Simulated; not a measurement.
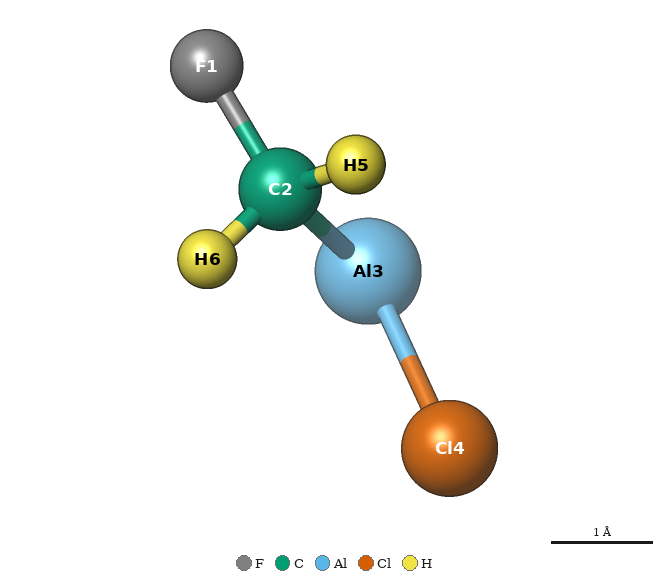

Orthographic view. Atoms fade into the background with distance from the viewer. The species has charge −1 and is a spin singlet. The computed structure is the end point of a PBE-D4/def2-SVPD optimisation. No frequency run is at hand to confirm it as a minimum.

Give the geometry as a Z-matrix, atoms in numerical order, with these reference atoms: 2 to 1; 3 to 2, 1; 4 to 3, 2, 1; 5 to 2, 1, 3; 6 to 2, 5, 1.

```
F  
C    1   1.452
Al   2   2.086   1   114.3
Cl   3   2.348   2    89.1   1  -179.2
H    2   1.118   1   105.7   3   123.9
H    2   1.117   5   105.9   1  -111.9
```

Timing: the run behind this (6 atoms in its input) took 47 s on 2 threads of Intel Xeon Platinum 8375C. The host was shared with other jobs. The program was a development build.
